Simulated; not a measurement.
**CH5BO3: energies of removing a hydrogen, by script**

The task is energies of removing a hydrogen, for CH5BO3. SMILES: BOC(O)O.

Computed with the Python package of the program. Level of theory: B3LYP/def2-SVP.

## Step 1: Starting point

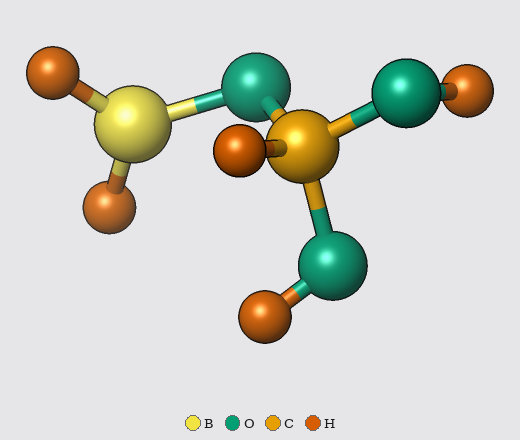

The structure that the script starts from, seen from a chosen angle (boron yellow, oxygen teal, carbon amber, hydrogen orange).

The script holds or builds the structure itself.

## Step 2: The code

The input, run_bde.py:

```python
"""Cost of removing each kind of hydrogen from CH5BO3, fragments frozen."""

import dft
from ase import Atoms


def single_point(molecule, charge=0, unpaired=0):
    calc = molecule.calculation().basis(gaussian="def2-SVP").functional("b3lyp")
    if charge:
        calc = calc.charge(charge)
    if unpaired:
        calc = calc.spin("collinear", total=unpaired)
    report = calc.run().report
    if report["published_state_doubts"]:
        print("  doubts:", report["published_state_doubts"])
    return report["free_energy_ev"]

def without(molecule, index):
    rest = dft.Crystal.molecule()
    for i, site in enumerate(molecule.cartesian_sites):
        if i != index:
            rest = rest.atom(site.symbol, site.position_ang)
    return rest

atoms = Atoms(["B", "O", "C", "O", "O", "H", "H", "H", "H", "H"], positions=[
    [-0.875, 0.3706, -1.3251],
    [-0.9719, -0.203, 0.001],
    [0.3141, -0.4219, 0.4606],
    [0.3708, -1.3283, 1.5303],
    [0.911, 0.7727, 0.9227],
    [-0.9162, 1.6076, -1.4487],
    [-0.894, -0.2642, -2.2978],
    [1.0408, -0.8704, -0.3138],
    [-0.2714, -0.9169, 2.2795],
    [1.375, 1.2027, 0.1942],
])
ch5bo3 = dft.Crystal.molecule_from_ase(atoms)

whole = single_point(ch5bo3, 0)
hydrogen = single_point(dft.Crystal.molecule().atom("H", (0, 0, 0)), 0, 1)
print(f"E(molecule) = {whole:.5f} eV, E(H) = {hydrogen:.5f} eV")
for index in [6, 7, 9]:
    radical = single_point(without(ch5bo3, index), 0, 1)
    print(f"H{index}: homolysis {(radical + hydrogen - whole):.3f} eV")
```

## Step 3: The calls as engine input

The package turns the script's settings into the engine's input (first run):

```yaml
crystal:
  periodic: [false, false, false]
  atoms:
    - { symbol: B, position_ang: [-0.875, 0.3706, -1.3251] }
    - { symbol: O, position_ang: [-0.9719, -0.203, 0.001] }
    - { symbol: C, position_ang: [0.3141, -0.4219, 0.4606] }
    - { symbol: O, position_ang: [0.3708, -1.3283, 1.5303] }
    - { symbol: O, position_ang: [0.911, 0.7727, 0.9227] }
    - { symbol: H, position_ang: [-0.9162, 1.6076, -1.4487] }
    - { symbol: H, position_ang: [-0.894, -0.2642, -2.2978] }
    - { symbol: H, position_ang: [1.0408, -0.8704, -0.3138] }
    - { symbol: H, position_ang: [-0.2714, -0.9169, 2.2795] }
    - { symbol: H, position_ang: [1.375, 1.2027, 0.1942] }
basis:
  gaussian:
    orbitals: def2-SVP
hamiltonian:
  xc: b3lyp
```

## Step 4: Launch

On the command line:

```console
$ python run_bde.py
```

What it wrote:

```text
E(molecule) = -7929.28846 eV, E(H) = -13.63995 eV
H6: homolysis 4.568 eV
H7: homolysis 4.353 eV
H9: homolysis 4.731 eV
```

Wall time 24 s (1 thread of Arm Neoverse V1, shared host); peak memory 0.31 GiB.

## Step 5: What changed from run to run

The engine's inputs for some of the other runs:

Run 2, against run 1:

```diff
@@ -4,10 +4 @@
-    - { symbol: B, position_ang: [-0.875, 0.3706, -1.3251] }
-    - { symbol: O, position_ang: [-0.9719, -0.203, 0.001] }
-    - { symbol: C, position_ang: [0.3141, -0.4219, 0.4606] }
-    - { symbol: O, position_ang: [0.3708, -1.3283, 1.5303] }
-    - { symbol: O, position_ang: [0.911, 0.7727, 0.9227] }
-    - { symbol: H, position_ang: [-0.9162, 1.6076, -1.4487] }
-    - { symbol: H, position_ang: [-0.894, -0.2642, -2.2978] }
-    - { symbol: H, position_ang: [1.0408, -0.8704, -0.3138] }
-    - { symbol: H, position_ang: [-0.2714, -0.9169, 2.2795] }
-    - { symbol: H, position_ang: [1.375, 1.2027, 0.1942] }
+    - { symbol: H, position_ang: [0.0, 0.0, 0.0] }
@@ -18,0 +10,3 @@
+magnetization:
+  spin_polarized: true
+  initial_magnetization: 1.0
```

Run 3, against run 1:

```diff
@@ -10 +9,0 @@
-    - { symbol: H, position_ang: [-0.894, -0.2642, -2.2978] }
@@ -18,0 +18,3 @@
+magnetization:
+  spin_polarized: true
+  initial_magnetization: 1.0
```

Run 5, against run 1:

```diff
@@ -13 +12,0 @@
-    - { symbol: H, position_ang: [1.375, 1.2027, 0.1942] }
@@ -18,0 +18,3 @@
+magnetization:
+  spin_polarized: true
+  initial_magnetization: 1.0
```

## Step 6: What the script built

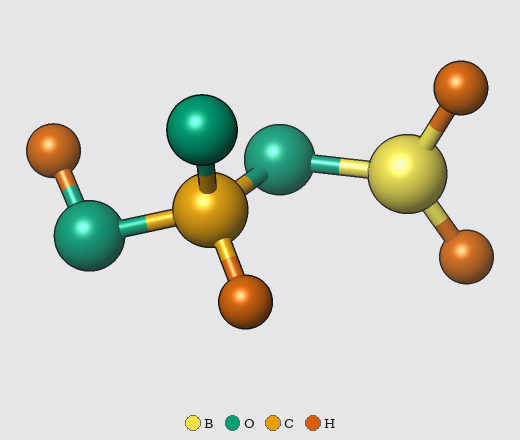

The system of run 5 as the script built it (9 atoms; boron yellow, oxygen teal, carbon amber, hydrogen orange).

## Step 7: The runs side by side

One row for each of the 5 runs:

```csv
run,system,unpaired or total moment,energy (eV),<S²>,SCF cycles,CPU time (s)
1,CH5BO3,not set,-7929.2885,0.00,16,2.7
2,H,1,-13.6399,0.75,6,0.05
3,CH4BO3,1,-7911.0801,0.75,22,4.8
4,CH4BO3,1,-7911.2951,0.75,21,4.4
5,CH4BO3,1,-7910.9172,0.75,40,11
```

Totals carry meaning only in balanced differences at one level of theory.

## Step 8: Outcome

| quantity | value |
| --- | --- |
| weakest bond to hydrogen among those tried (homolysis) | H7 (counted from 0), 4.353 eV |
| runs compared | 5 |

**Reading.** Atoms are numbered as in the script, from 0. The fragments aren't relaxed and zero-point energy is left out, so these aren't bond dissociation enthalpies. All 5 runs converged, in 6 to 40 cycles. Caveats:
- The geometry is a force-field or estimated start, not a minimum of this method, and the basis set is short of its limit. All parts are taken at fixed geometry, without zero-point energy.
- b3lyp holds the VWN-RPA fit, as in Gaussian; the form of ORCA and Turbomole is b3lyp5.
